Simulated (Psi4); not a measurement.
# Field calculation of SnH4S

SnH4S, SMILES [SH][SnH3], computed with SVWN5/LANL2DZ, RKS, core potentials LANL2DZ, in an applied electric field (Psi4 1.11).

The geometry comes from this level: PBE0-D4/def2-TZVP.

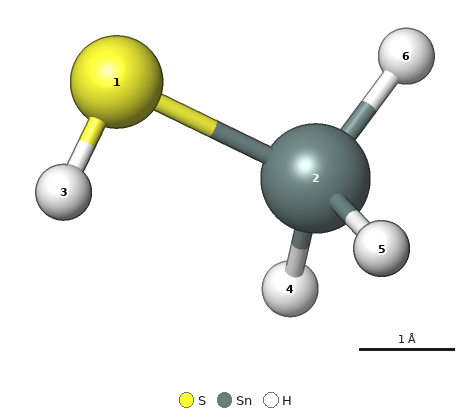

*The input geometry (ball-and-stick view, seen at a tilt; atoms are numbered from 1 in the order of the input). Sticks mark near contacts.*

Bond lengths as drawn: H–S 1.34 Å, H–Sn 1.70 to 1.71 Å and S–Sn 2.41 Å.

Input (job.py):
```python
import psi4

psi4.set_memory('1600 MB')
psi4.set_num_threads(1)
psi4.set_output_file('output.dat', False)

m = psi4.geometry("""
0 1
S
Sn 1 2.405501
H 1 1.343188 2 93.94794
H 2 1.705559 1 109.4437 3 59.85086
H 2 1.705607 4 110.17393 1 120.431
H 2 1.700781 4 111.44713 5 124.21979
symmetry c1
no_reorient
no_com
""")

psi4.set_options(dict(basis='LANL2DZ', reference='rks', scf_type='pk', perturb_h=True, perturb_with='dipole', perturb_dipole=[0.0, 0.02, 0.0]))

E, wfn = psi4.energy('scf', dft_functional={"name": "SVWN5", "x_functionals": {"LDA_X": {}}, "c_functionals": {"LDA_C_VWN": {}}}, molecule=m, return_wfn=True)
print('E =', round(E, 9))
```

Run on 1 thread of Intel Xeon @ 2.50GHz (Skylake/Cascade Lake), 64 GiB of memory available, shared host.

Run as:
```bash
python job.py
```

The program's output:
```
Psi4 1.11 release

   => Loading Basis Set <=

    Name: LANL2DZ
    Role: ORBITAL
    Keyword: BASIS

    !!!  WARNING: ECP capability is in beta. Please check occupations closely.  !!!

         ---------------------------------------------------------
                                   SCF
                              RKS Reference
                        1 Threads,   1525 MiB Core
         ---------------------------------------------------------

  ==> Geometry <==

    Molecular point group: c1
    Full point group: C1

    Geometry (in Angstrom), charge = 0, multiplicity = 1:

       Center              X                  Y                   Z               Mass
    ------------   -----------------  -----------------  -----------------  -----------------
         S            0.000004554268    -0.008289778449    -1.906189563465    31.972071174400
         SN           0.000004554268    -0.008289778449     0.499311436535   119.902201630000
         H            0.000004554268     1.331710863934    -1.998668111012     1.007825032230
         H           -1.390716974773     0.799477647561     1.067058666049     1.007825032230
         H            1.406370290828     0.771230496025     1.068151304303     1.007825032230
         H           -0.016344176042    -1.653190189655     0.931389399628     1.007825032230

  Running in c1 symmetry.

  Rotational constants: A =      1.73878  B =      0.10720  C =      0.10598 [cm^-1]
  Rotational constants: A =  52127.35069  B =   3213.86765  C =   3177.30818 [MHz]
  Nuclear repulsion =   16.008996894241783

  Charge       = 0
  Multiplicity = 1
  Electrons    = 14
  Nalpha       = 7
  Nbeta        = 7

  ==> Algorithm <==

  SCF Algorithm Type is PK.
  DIIS enabled.
  MOM disabled.
  Fractional occupation disabled.
  Guess Type is SAD.
  Energy threshold   = 1.00e-06
  Density threshold  = 1.00e-06
  Integral threshold = 1.00e-12

  ==> Primary Basis <==

  Basis Set: LANL2DZ
    Blend: LANL2DZ
    Number of shells: 16
    Number of basis functions: 24
    Number of Cartesian functions: 24
    Spherical Harmonics?: false
    Max angular momentum: 1

  Core potential: LANL2DZ
    Number of shells: 7
    Number of ECP primitives: 36
    Number of ECP core electrons: 56
    Max angular momentum: 3

  ==> DFT Potential <==

   => LibXC <=

    Version 7.1.2

   => Composite Functional: SVWN5 <=

    Slater exchange
    Vosko, Wilk & Nusair (VWN5)

    Deriv               =              1
    GGA                 =          FALSE
    Meta                =          FALSE

    Exchange Hybrid     =          FALSE
    MP2 Hybrid          =          FALSE

   => Exchange Functionals <=

    1.0000         XC_LDA_X

   => Correlation Functionals <=

    1.0000     XC_LDA_C_VWN

   => LibXC Density Thresholds  <==

    XC_LDA_C_VWN:  1.00E-15
    XC_LDA_X:  1.00E-15

   => Molecular Quadrature <=

    Radial Scheme          =       TREUTLER
    Pruning Scheme         =           NONE
    Nuclear Scheme         =       TREUTLER

    Blocking Scheme        =         OCTREE
    BS radius alpha        =              1
    Pruning alpha          =              1
    Radial Points          =             75
    Spherical Points       =            302
    Total Points           =         130219
    Total Blocks           =           1043
    Max Points             =            255
    Max Functions          =             24
    Weights Tolerance      =       1.00E-15

  ==> Integral Setup <==

  Using in-core PK algorithm.
   Calculation information:
      Number of atoms:                   6
      Number of AO shells:              16
      Number of primitives:             28
      Number of atomic orbitals:        24
      Number of basis functions:        24

      Integral cutoff                 1.00e-12
      Number of threads:                 1

  Performing in-core PK
  Using 90300 doubles for integral storage.
  We computed 9295 shell quartets total.
  Whereas there are 9316 unique shell quartets.

  ==> DiskJK: Disk-Based J/K Matrices <==

    J tasked:                  Yes
    K tasked:                   No
    wK tasked:                  No
    Memory [MiB]:             1122
    Schwarz Cutoff:          1E-12

  Cached 100.0% of DFT collocation blocks in 0.022 [GiB].

  Perturbing V by 0.020000 mu(y).
  Minimum eigenvalue in the overlap matrix is 4.4703180275E-02.
  Reciprocal condition number of the overlap matrix is 1.3129773072E-02.
    Using symmetric orthogonalization.

  ==> Pre-Iterations <==

  SCF Guess: Superposition of Atomic Densities via on-the-fly atomic UHF (no occupation information).

   -------------------------
    Irrep   Nso     Nmo
   -------------------------
     A         24      24
   -------------------------
    Total      24      24
   -------------------------

  ==> Iterations <==

                        Total Energy        Delta E     RMS |[F,P]|

   @RKS iter SAD:   -14.52853083009201   -1.45285e+01   0.00000e+00
   @RKS iter   1:   -15.69356253618288   -1.16503e+00   1.05640e-02 ADIIS/DIIS
   @RKS iter   2:   -15.64206663409010    5.14959e-02   1.43311e-02 ADIIS/DIIS
   @RKS iter   3:   -15.74469828402616   -1.02632e-01   1.76137e-03 ADIIS/DIIS
   @RKS iter   4:   -15.74679210426065   -2.09382e-03   3.57928e-04 ADIIS/DIIS
   @RKS iter   5:   -15.74687670321795   -8.45990e-05   6.06727e-05 DIIS
   @RKS iter   6:   -15.74687922039251   -2.51717e-06   1.41207e-05 DIIS
   @RKS iter   7:   -15.74687935457639   -1.34184e-07   1.07548e-06 DIIS
   @RKS iter   8:   -15.74687935518786   -6.11475e-10   2.30183e-07 DIIS
  Energy and wave function converged.

  ==> Post-Iterations <==

   Electrons on quadrature grid:
      Ntotal   =   13.9999963831 ; deviation = -3.617e-06

    Orbital Energies [Eh]
    ---------------------

    Doubly Occupied:

       1A     -0.689542     2A     -0.481095     3A     -0.381205
       4A     -0.325598     5A     -0.298383     6A     -0.286277
       7A     -0.228059

    Virtual:

       8A     -0.062409     9A     -0.009664    10A      0.001969
      11A      0.020244    12A      0.035180    13A      0.167174
      14A      0.169528    15A      0.200175    16A      0.456287
      17A      0.490143    18A      0.498154    19A      0.797907
      20A      0.862956    21A      0.951821    22A      0.995378
      23A      7.331056    24A     12.636477

    Final Occupation by Irrep:
              A
    DOCC [     7 ]
    NA   [     7 ]
    NB   [     7 ]

  @RKS Final Energy:   -15.74687935518786

   => Energetics <=

    Nuclear Repulsion Energy =             16.0089968942417826
    One-Electron Energy =                 -55.0344231231744345
    Two-Electron Energy =                  27.7397053809840202
    DFT Exchange-Correlation Energy =      -4.4611585072392321
    Empirical Dispersion Energy =           0.0000000000000000
    VV10 Nonlocal Energy =                  0.0000000000000000
    Total Energy =                        -15.7468793551878647

Computation Completed

Properties will be evaluated at   0.000000,   0.000000,   0.000000 [a0]

Properties computed using the SCF density matrix

 Multipole Moments:

 ------------------------------------------------------------------------------------
     Multipole            Electronic (a.u.)      Nuclear  (a.u.)        Total (a.u.)
 ------------------------------------------------------------------------------------

 L = 1.  Multiply by 2.5417464519 to convert [e a0] to [Debye]
 Dipole X            :          0.0011540           -0.0012109           -0.0000568
 Dipole Y            :         -2.5594696            2.2040462           -0.3554234
 Dipole Z            :         16.5965094          -15.8207122            0.7757971
 Magnitude           :                                                    0.8533387

 ------------------------------------------------------------------------------------

	total time  =          2 seconds =       0.03 minutes
```

Standard output:
```
E = -15.746879355
```

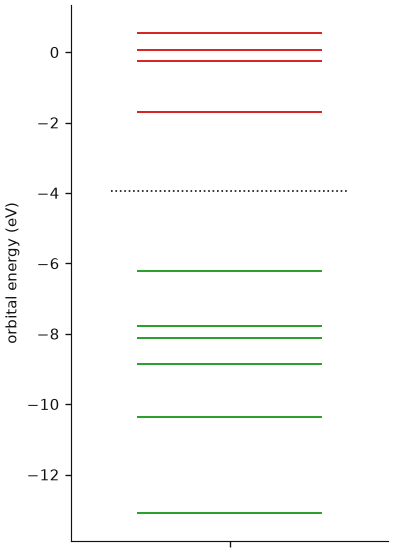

*Orbital energies near the frontier; the dotted line parts filled from empty levels, and levels within 0.02 eV of each other stand side by side.*

Highest filled −6.21 eV, lowest empty −1.70 eV, 4.51 eV apart.

Summary:

- outcome: converged
- total energy: −15.746879 hartree
- basis functions: 24
- HOMO: −6.21 eV
- LUMO: −1.70 eV
- dipole moment: 2.17 D
- wall time: 3.3 s
- peak memory: 0.22 GiB
